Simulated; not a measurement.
# Run report: Ti34Ga2O72, geometry relaxation (part 1 of 3)

Ti34Ga2O72 (defect cell, 108 atoms in the cell), computed with DFT, PBEsol, PAW, plane waves.

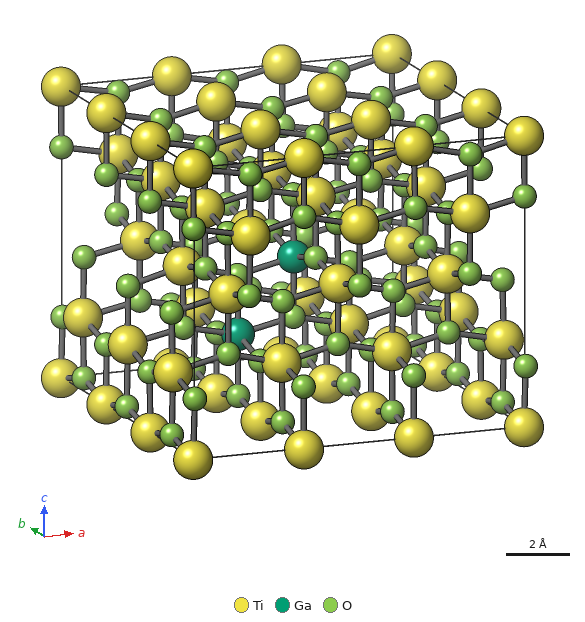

**Figure 1.** The starting structure (ball-and-stick view of the cell of the calculation, seen slightly off an axis). An atom can appear more than once, as a periodic image. Near neighbours in the periodic cell (some may lie outside the picture): Ti has 6 O at 1.88 to 2.06 Å; Ga has 6 O at 1.92 to 2.03 Å; O has 3 Ti at 1.88 to 2.06 Å; O has 1 Ga at 1.92 to 2.03 Å and 2 Ti at 1.89 to 2.02 Å; O has 2 Ga at 1.92 to 1.98 Å and 1 Ti at 1.92 to 1.95 Å.

**Results in brief**

- outcome: converged
- electrons treated: 866
- free energy: −132121.5889 eV
- Fermi energy: 7.092 eV
- largest force (length of the vector) at the end: 0.010 eV/Å
- hardware: 1 × NVIDIA H100 80GB HBM3, 4 threads of AMD EPYC, 45 GiB of memory available, shared host
- wall time: 29 s (CPU time 39 s)
- peak memory: 1.6 GiB

**Notes**

The k-point mesh is coarse for a cell of this size, so the results may not be converged.

**Input**
```yaml
crystal:
  lattice:
    - [11.311282, 0.000005, -0.000027]
    - [0.000005, 11.311282, -0.000027]
    - [-0.000023, -0.000023, 9.548388]
  atoms:
    - { symbol: Ti, position: [0.996721, 0.998481, 0.998515] }
    - { symbol: Ti, position: [0.001085, 0.332507, 0.998397] }
    - { symbol: Ti, position: [0.000203, 0.664129, 0.001585] }
    - { symbol: Ti, position: [0.332148, 0.999576, 0.996478] }
    - { symbol: Ti, position: [0.333764, 0.331857, 0.001164] }
    - { symbol: Ti, position: [0.333105, 0.666329, 0.002603] }
    - { symbol: Ti, position: [0.664703, 0.000388, 0.999328] }
    - { symbol: Ti, position: [0.667302, 0.330063, 0.997352] }
    - { symbol: Ti, position: [0.667350, 0.665959, 0.997502] }
    - { symbol: Ti, position: [0.002530, 0.165035, 0.251467] }
    - { symbol: Ti, position: [0.998463, 0.497712, 0.254344] }
    - { symbol: Ti, position: [0.996716, 0.831853, 0.253063] }
    - { symbol: Ti, position: [0.330969, 0.165613, 0.247346] }
    - { symbol: Ti, position: [0.336810, 0.832084, 0.250738] }
    - { symbol: Ti, position: [0.664241, 0.165863, 0.249502] }
    - { symbol: Ti, position: [0.668169, 0.501104, 0.249405] }
    - { symbol: Ti, position: [0.666993, 0.831689, 0.250671] }
    - { symbol: Ti, position: [0.171463, 0.000902, 0.748083] }
    - { symbol: Ti, position: [0.166335, 0.333466, 0.750346] }
    - { symbol: Ti, position: [0.165622, 0.666519, 0.751096] }
    - { symbol: Ti, position: [0.499866, 0.001149, 0.748515] }
    - { symbol: Ti, position: [0.501483, 0.334613, 0.751819] }
    - { symbol: Ti, position: [0.501927, 0.669087, 0.746309] }
    - { symbol: Ti, position: [0.833969, 0.998993, 0.750553] }
    - { symbol: Ti, position: [0.834003, 0.331907, 0.750369] }
    - { symbol: Ti, position: [0.834341, 0.664527, 0.751201] }
    - { symbol: Ti, position: [0.170126, 0.166549, 0.501121] }
    - { symbol: Ti, position: [0.165837, 0.500777, 0.504209] }
    - { symbol: Ti, position: [0.169370, 0.833512, 0.497206] }
    - { symbol: Ti, position: [0.502708, 0.165411, 0.501069] }
    - { symbol: Ti, position: [0.499537, 0.832170, 0.501239] }
    - { symbol: Ti, position: [0.830689, 0.165854, 0.496909] }
    - { symbol: Ti, position: [0.835502, 0.501091, 0.499269] }
    - { symbol: Ti, position: [0.833093, 0.834537, 0.499985] }
    - { symbol: Ga, position: [0.333446, 0.501515, 0.251243] }
    - { symbol: Ga, position: [0.501339, 0.500074, 0.498671] }
    - { symbol: O, position: [0.001796, 0.998467, 0.207504] }
    - { symbol: O, position: [0.998186, 0.332073, 0.206813] }
    - { symbol: O, position: [0.001354, 0.666204, 0.206439] }
    - { symbol: O, position: [0.331054, 0.000370, 0.211722] }
    - { symbol: O, position: [0.332881, 0.332080, 0.206752] }
    - { symbol: O, position: [0.336266, 0.667831, 0.208896] }
    - { symbol: O, position: [0.663783, 0.998981, 0.212995] }
    - { symbol: O, position: [0.667225, 0.332297, 0.207684] }
    - { symbol: O, position: [0.666921, 0.667763, 0.202554] }
    - { symbol: O, position: [0.998609, 0.166573, 0.457021] }
    - { symbol: O, position: [0.000696, 0.500493, 0.453833] }
    - { symbol: O, position: [0.000053, 0.832105, 0.459551] }
    - { symbol: O, position: [0.334577, 0.166563, 0.458259] }
    - { symbol: O, position: [0.330686, 0.498523, 0.454523] }
    - { symbol: O, position: [0.332438, 0.833464, 0.459192] }
    - { symbol: O, position: [0.667904, 0.163909, 0.457437] }
    - { symbol: O, position: [0.669170, 0.497344, 0.460388] }
    - { symbol: O, position: [0.667556, 0.831436, 0.459740] }
    - { symbol: O, position: [0.999056, 0.166165, 0.037349] }
    - { symbol: O, position: [0.996232, 0.499210, 0.041364] }
    - { symbol: O, position: [0.999604, 0.832750, 0.045042] }
    - { symbol: O, position: [0.334451, 0.166856, 0.043478] }
    - { symbol: O, position: [0.333465, 0.502143, 0.039660] }
    - { symbol: O, position: [0.330699, 0.830424, 0.040900] }
    - { symbol: O, position: [0.666161, 0.166688, 0.041676] }
    - { symbol: O, position: [0.666603, 0.500764, 0.043109] }
    - { symbol: O, position: [0.671156, 0.836858, 0.044371] }
    - { symbol: O, position: [0.998776, 0.999549, 0.790638] }
    - { symbol: O, position: [0.999891, 0.334843, 0.790547] }
    - { symbol: O, position: [0.001531, 0.666094, 0.789552] }
    - { symbol: O, position: [0.333754, 0.003382, 0.794226] }
    - { symbol: O, position: [0.333323, 0.333023, 0.793421] }
    - { symbol: O, position: [0.332577, 0.665793, 0.794600] }
    - { symbol: O, position: [0.667597, 0.997450, 0.789451] }
    - { symbol: O, position: [0.666652, 0.333157, 0.788423] }
    - { symbol: O, position: [0.664906, 0.665604, 0.792486] }
    - { symbol: O, position: [0.170085, 0.167396, 0.295949] }
    - { symbol: O, position: [0.167685, 0.499876, 0.292758] }
    - { symbol: O, position: [0.166724, 0.827804, 0.293746] }
    - { symbol: O, position: [0.501712, 0.168555, 0.292457] }
    - { symbol: O, position: [0.499657, 0.498844, 0.293209] }
    - { symbol: O, position: [0.501730, 0.835089, 0.295160] }
    - { symbol: O, position: [0.835029, 0.166873, 0.295229] }
    - { symbol: O, position: [0.831912, 0.498674, 0.296498] }
    - { symbol: O, position: [0.833235, 0.831171, 0.290803] }
    - { symbol: O, position: [0.169327, 0.000125, 0.958861] }
    - { symbol: O, position: [0.164126, 0.333110, 0.958130] }
    - { symbol: O, position: [0.165276, 0.667113, 0.957369] }
    - { symbol: O, position: [0.499208, 0.001281, 0.957190] }
    - { symbol: O, position: [0.501082, 0.332290, 0.959315] }
    - { symbol: O, position: [0.503273, 0.666172, 0.961339] }
    - { symbol: O, position: [0.833641, 0.996220, 0.953894] }
    - { symbol: O, position: [0.832959, 0.333258, 0.955903] }
    - { symbol: O, position: [0.830908, 0.665650, 0.959007] }
    - { symbol: O, position: [0.167358, 0.002373, 0.541302] }
    - { symbol: O, position: [0.166672, 0.333219, 0.542788] }
    - { symbol: O, position: [0.166195, 0.667490, 0.540386] }
    - { symbol: O, position: [0.500627, 0.998871, 0.541050] }
    - { symbol: O, position: [0.499882, 0.331727, 0.543156] }
    - { symbol: O, position: [0.500489, 0.668648, 0.541006] }
    - { symbol: O, position: [0.833104, 0.999119, 0.544000] }
    - { symbol: O, position: [0.833093, 0.335450, 0.542429] }
    - { symbol: O, position: [0.829471, 0.667874, 0.542966] }
    - { symbol: O, position: [0.166895, 0.164288, 0.710824] }
    - { symbol: O, position: [0.163306, 0.499992, 0.704599] }
    - { symbol: O, position: [0.164337, 0.833825, 0.705443] }
    - { symbol: O, position: [0.500691, 0.170231, 0.707278] }
    - { symbol: O, position: [0.500199, 0.502024, 0.711560] }
    - { symbol: O, position: [0.502184, 0.837244, 0.706502] }
    - { symbol: O, position: [0.835127, 0.168597, 0.705311] }
    - { symbol: O, position: [0.836246, 0.499698, 0.706203] }
    - { symbol: O, position: [0.835878, 0.830953, 0.708759] }
  symmetry: { detect: false }
kpoints:
  mp_grid: { grid: [1, 1, 1], shift: [0.25, 0.25, 0.25] }
hamiltonian:
  xc: pbesol
scf:
  occupations: { method: fermi_dirac, width: 0.01 }
relax:
  f_tol: 0.03
  max_steps: 80
  escape_saddle: false
  adjacent_minimum: "off"
output:
  forces: true
  eigenvalues: true
  populations: true
```

Launched with:
```bash
dft run in.yaml --threads 4 --pin off --max-ram 42750MiB --runs-dir r --events-out ev --progress --plain --backend cuda --devices 0, --max-vram 37GiB
```

**What the program printed**
```
Pseudopotentials: kind: paw
Functional definition: PBEsol
  exchange = pbesol_x
  correlation = pbesol_c
Crystal: 108 atoms, lattice volume = 1221.669 Å³
Basis set: ecut = 420 eV, 23803 PW (Γ), exchange–correlation on 160×160×128 points (8 copies of the dense FFT grid, shifted against one another)
Bands: 541, of which v1, the nominal top of the filled ones, is band 433 counted from 1 (432 counted from 0)
Symmetry: 1 space group operations
k-points: 1
Non-local potential: Ti, projectors of the file, l = 0: 3, l = 1: 2, l = 2: 3, l = 3: 1
Non-local potential: Ga, projectors of the file, l = 0: 2, l = 1: 2, l = 2: 3, l = 3: 1
Non-local potential: O, projectors of the file, l = 0: 2, l = 1: 2, l = 2: 1
PAW form: soft (Blöchl's): semilocal exchange-correlation on the pseudo side does not see the compensation charge
PAW frozen core: Ti, regenerated for the run's functional, and the local potential with it (the file was generated under x = pbe(κ = 0.804, μ = 0.2195149727645171), c = pbe(β = 0.06672455060314922))
PAW frozen core: Ga, regenerated for the run's functional, and the local potential with it (the file was generated under x = pbe(κ = 0.804, μ = 0.2195149727645171), c = pbe(β = 0.06672455060314922))
PAW frozen core: O, regenerated for the run's functional, and the local potential with it (the file was generated under x = pbe(κ = 0.804, μ = 0.2195149727645171), c = pbe(β = 0.06672455060314922))
PAW one-centre angular grid: Ti, 590 points (default); XC on 64 Gauss nodes
PAW one-centre angular grid: Ga, 590 points (default); XC on 64 Gauss nodes
PAW one-centre angular grid: O, 110 points (default); XC on 64 Gauss nodes
Initial density: superposition of atomic densities (neutral atoms: chi_scale 0, normalization atom), corrected by the library's trained network
Initial wavefunctions: pseudopotential atomic-orbital guess
Functional: x = pbesol(κ = 0.804, μ = 0.12345679012345678), c = pbesol(β = 0.046)
SCF iter   1: F=—  HF=-132121.818853 eV  |F-HF|=—  |Δ(HF+E_count)|=         —  Δρ=2.62e-2  dr2=1.13e1  ethr=1.77e-3  ⟨swp⟩=5.0  Hψ=1919  notcnv=0  defer=95
preconditioner: auto → LDOS  [insulator: Δε(μ)=0.079 eV  Ē_g=9.818 eV  σ=0.010 eV  W_gap=0.96  n_scr=346 (ndim 8)  ℏωp=25.9 eV  f_vac=0.102  D(μ)=7.53/eV (n_scr^D=26)  ε∞_Penn≈8.0  β→1.0]
SCF iter   2: F=—  HF=-132124.490890 eV  |F-HF|=—  |Δ(HF+E_count)|=    2.67e0  Δρ=4.25e-2  dr2=2.15e1  ethr=1.31e-3  ⟨swp⟩=2.0  Hψ=926  notcnv=0  defer=102
SCF iter   3: F=—  HF=-132121.535449 eV  |F-HF|=—  |Δ(HF+E_count)|=    2.96e0  Δρ=2.47e-2  dr2=7.49e0  ethr=1.31e-3  ⟨swp⟩=2.0  Hψ=628  notcnv=0  defer=102
SCF iter   4: F=—  HF=-132120.627590 eV  |F-HF|=—  |Δ(HF+E_count)|=   9.08e-1  Δρ=1.17e-2  dr2=2.57e0  ethr=8.65e-4  ⟨swp⟩=7.0  Hψ=1293  notcnv=0  defer=100
SCF iter   5: F=—  HF=-132120.576617 eV  |F-HF|=—  |Δ(HF+E_count)|=   5.10e-2  Δρ=4.15e-3  dr2=2.79e-1  ethr=2.97e-4  ⟨swp⟩=2.0  Hψ=452  notcnv=0  defer=100
SCF iter   6: F=—  HF=-132120.601592 eV  |F-HF|=—  |Δ(HF+E_count)|=   2.50e-2  Δρ=3.08e-3  dr2=1.65e-1  ethr=3.22e-5  ⟨swp⟩=4.0  Hψ=667  notcnv=0  defer=100
SCF iter   7: F=—  HF=-132120.603162 eV  |F-HF|=—  |Δ(HF+E_count)|=   1.57e-3  Δρ=2.34e-3  dr2=9.38e-2  ethr=1.91e-5  ⟨swp⟩=4.0  Hψ=667  notcnv=0  defer=100
SCF iter   8: F=—  HF=-132120.594022 eV  |F-HF|=—  |Δ(HF+E_count)|=   9.14e-3  Δρ=1.93e-3  dr2=6.48e-2  ethr=1.08e-5  ⟨swp⟩=2.0  Hψ=630  notcnv=0  defer=100
SCF iter   9: F=—  HF=-132120.594890 eV  |F-HF|=—  |Δ(HF+E_count)|=   8.68e-4  Δρ=1.09e-3  dr2=1.98e-2  ethr=7.48e-6  ⟨swp⟩=3.0  Hψ=666  notcnv=0  defer=100
SCF iter  10: F=—  HF=-132120.596980 eV  |F-HF|=—  |Δ(HF+E_count)|=   2.09e-3  Δρ=7.86e-4  dr2=9.45e-3  ethr=2.29e-6  ⟨swp⟩=2.0  Hψ=548  notcnv=0  defer=100
SCF iter  11: F=—  HF=-132120.597625 eV  |F-HF|=—  |Δ(HF+E_count)|=   6.46e-4  Δρ=4.61e-4  dr2=3.46e-3  ethr=1.09e-6  ⟨swp⟩=2.0  Hψ=443  notcnv=0  defer=100
SCF iter  12: F=—  HF=-132120.597555 eV  |F-HF|=—  |Δ(HF+E_count)|=   6.98e-5  Δρ=3.34e-4  dr2=1.88e-3  ethr=3.99e-7  ⟨swp⟩=2.0  Hψ=662  notcnv=0  defer=100
SCF iter  13: F=—  HF=-132120.597266 eV  |F-HF|=—  |Δ(HF+E_count)|=   2.89e-4  Δρ=2.40e-4  dr2=7.86e-4  ethr=2.17e-7  ⟨swp⟩=2.0  Hψ=662  notcnv=0  defer=100
SCF iter  14: F=—  HF=-132120.597414 eV  |F-HF|=—  |Δ(HF+E_count)|=   1.47e-4  Δρ=1.31e-4  dr2=2.45e-4  ethr=9.07e-8  ⟨swp⟩=2.0  Hψ=656  notcnv=0  defer=100
SCF iter  15: F=—  HF=-132120.597440 eV  |F-HF|=—  |Δ(HF+E_count)|=   2.64e-5  Δρ=8.26e-5  dr2=1.00e-4  ethr=2.83e-8  ⟨swp⟩=2.0  Hψ=653  notcnv=0  defer=100
SCF iter  16: F=—  HF=-132120.597440 eV  |F-HF|=—  |Δ(HF+E_count)|=   1.23e-7  Δρ=5.25e-5  dr2=3.85e-5  ethr=1.16e-8  ⟨swp⟩=2.0  Hψ=655  notcnv=0  defer=100
SCF iter  17: F=—  HF=-132120.597442 eV  |F-HF|=—  |Δ(HF+E_count)|=   1.60e-6  Δρ=3.92e-5  dr2=2.34e-5  ethr=2.60e-9  ⟨swp⟩=10.0  Hψ=2203  notcnv=0
SCF iter  18: F=-132120.597436 eV  HF=-132120.597441 eV  |F-HF|=5.17e-6  |Δ(HF+E_count)|=   3.03e-7  Δρ=2.34e-5  dr2=8.02e-6  ethr=2.60e-9  ⟨swp⟩=4.0  Hψ=1707  notcnv=0
SCF 1 converged in 18 iterations: F = -132120.597436 eV  dr2 = 8.02e-6
  greatest PAW one-centre occupation: 0.999 electrons in one spin orbital (limit 2), on the Ti atom at site 27 (counted from 0), in its partial waves of l = 0
relax step   1: F+E_penalty+E_count = -132120.59743607 eV  Δ(F+E_penalty+E_count) = +0.000e0 eV  max|allowed force component| = 1.326e0 eV/Å  Δτ_max = 0.0000 Å  (18 SCF iters, dr2 threshold 2.25e-5 eV, accepted)
Initial density: handed on by an earlier stage of this run
Initial wavefunctions: those handed on with the density
preconditioner: auto → LDOS  [insulator: Δε(μ)=0.024 eV  Ē_g=9.952 eV  σ=0.010 eV  W_gap=0.54  n_scr=346 (ndim 8)  ℏωp=25.9 eV  f_vac=0.097  D(μ)=71.11/eV (n_scr^D=700)  ε∞_Penn≈7.8  β→1.0]
relax step   2: F+E_penalty+E_count = -132121.24213071 eV  Δ(F+E_penalty+E_count) = -6.447e-1 eV  max|allowed force component| = 7.857e-1 eV/Å  Δτ_max = 0.0437 Å  (11 SCF iters, dr2 threshold 1.00e-4 eV, accepted)
preconditioner: auto → LDOS  [insulator: Δε(μ)=0.044 eV  Ē_g=9.975 eV  σ=0.010 eV  W_gap=0.80  n_scr=346 (ndim 8)  ℏωp=25.9 eV  f_vac=0.097  D(μ)=35.98/eV (n_scr^D=246)  ε∞_Penn≈7.7  β→1.0]
relax step   3: F+E_penalty+E_count = -132121.23579824 eV  Δ(F+E_penalty+E_count) = +6.332e-3 eV  max|allowed force component| = 1.304e0 eV/Å  Δτ_max = 0.1928 Å  (11 SCF iters, dr2 threshold 3.86e-5 eV, rejected (line search))
preconditioner: auto → LDOS  [insulator: Δε(μ)=0.025 eV  Ē_g=9.990 eV  σ=0.010 eV  W_gap=0.55  n_scr=346 (ndim 8)  ℏωp=25.9 eV  f_vac=0.097  D(μ)=69.89/eV (n_scr^D=692)  ε∞_Penn≈7.7  β→1.0]
relax step   4: F+E_penalty+E_count = -132121.45442019 eV  Δ(F+E_penalty+E_count) = -2.123e-1 eV  max|allowed force component| = 6.651e-1 eV/Å  Δτ_max = 0.0586 Å  (18 SCF iters, accepted)
preconditioner: auto → LDOS  [insulator: Δε(μ)=0.043 eV  Ē_g=9.958 eV  σ=0.010 eV  W_gap=0.79  n_scr=346 (ndim 8)  ℏωp=25.9 eV  f_vac=0.097  D(μ)=37.74/eV (n_scr^D=274)  ε∞_Penn≈7.8  β→1.0]
relax step   5: F+E_penalty+E_count = -132121.58218343 eV  Δ(F+E_penalty+E_count) = -1.278e-1 eV  max|allowed force component| = 8.462e-2 eV/Å  Δτ_max = 0.0375 Å  (10 SCF iters, dr2 threshold 1.00e-4 eV, accepted)
preconditioner: auto → LDOS  [insulator: Δε(μ)=0.028 eV  Ē_g=9.957 eV  σ=0.010 eV  W_gap=0.61  n_scr=346 (ndim 8)  ℏωp=25.9 eV  f_vac=0.097  D(μ)=63.07/eV (n_scr^D=568)  ε∞_Penn≈7.8  β→1.0]
```
